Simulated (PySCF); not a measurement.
# C4H6O2Si (SMILES [SiH3]Oc1ccoc1): what the fields show

```xyz
13

Si    2.3587    0.3050    0.3530
O     1.1002   -0.7072    0.1459
C    -0.2157   -0.4813    0.0267
C    -0.8981    0.7662    0.0456
C    -2.2146    0.4658   -0.1116
O    -2.3937   -0.8570   -0.2247
C    -1.1797   -1.4360   -0.1411
H     3.4244   -0.6816    0.3925
H     2.4633    1.2436   -0.7671
H     2.2152    1.0708    1.5936
H    -0.4494    1.7307    0.1606
H    -3.0890    1.0841   -0.1575
H    -1.1260   -2.5026   -0.2122
```

Geometry: GFN2-xTB, NEB image 0 of 0 to 8.

These are results of PySCF 2.14.0, PBE0/pcSseg-1, SCF density, gas phase, non-relativistic, not measurements.

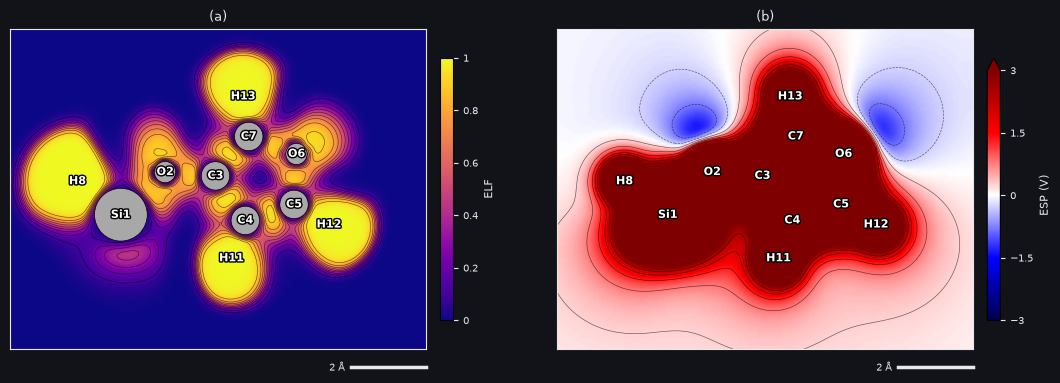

Figure 1. (a) ELF; (b) molecular electrostatic potential on the plane of atoms C3, C7 and O6. Grey discs cover the atomic cores in the ELF map.

Describe what can be read from this map.

Atoms in the plane: Si, O, C and H. C–O (1.34 Å): the ELF peaks at about 0.90 between the atoms: a polar covalent bond. C–C (1.36 Å): the ELF peaks at about 0.95 between the atoms: localised, covalent bonding. Si–O (1.63 Å): the ELF peaks at about 0.85 between the atoms (a short, strongly polar bond). C–H (1.07 Å): the ELF climbs to about 1 towards the hydrogen, as it does in any bond to H (an ordinary covalent bond to hydrogen). C–C (1.42 Å): the ELF peaks at about 0.95 between the atoms; a covalent bond. The ELF also peaks beside O2 and O6, away from the bonds: lone-pair regions. In this plane, outside the dense part of the molecule, the potential is most negative (−1.4 V) near O2.

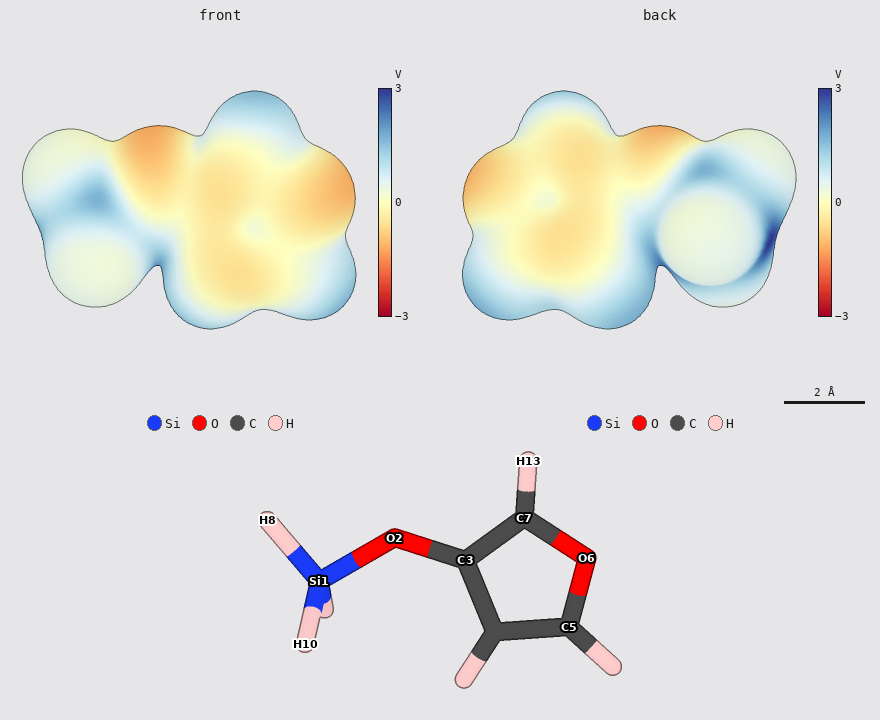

Figure 2. The electrostatic potential painted on the density surface at 0.004 e/bohr³, seen from the front and from behind; the colour scale runs from red (negative) to blue (positive). The bare structure is drawn below in the same view.

Where is the surface potential most negative and most positive?

The most negative region (about −1.1 V, or −25 kcal/mol for a unit charge) lies over O2, the most positive (about +2.8 V, or +65 kcal/mol for a unit charge) over Si1. O2 is a likely acceptor of a hydrogen bond.

What dipole moment does the calculation give?

Its dipole moment is 1.43 D.

Time and hardware: the PBE0/pcSseg-1 NMR shielding run behind this (13 atoms in its input) took 37 s (wall time) on one thread of Arm Neoverse N1, with a peak memory of 0.72 GiB. The host was shared, so the time is rough.
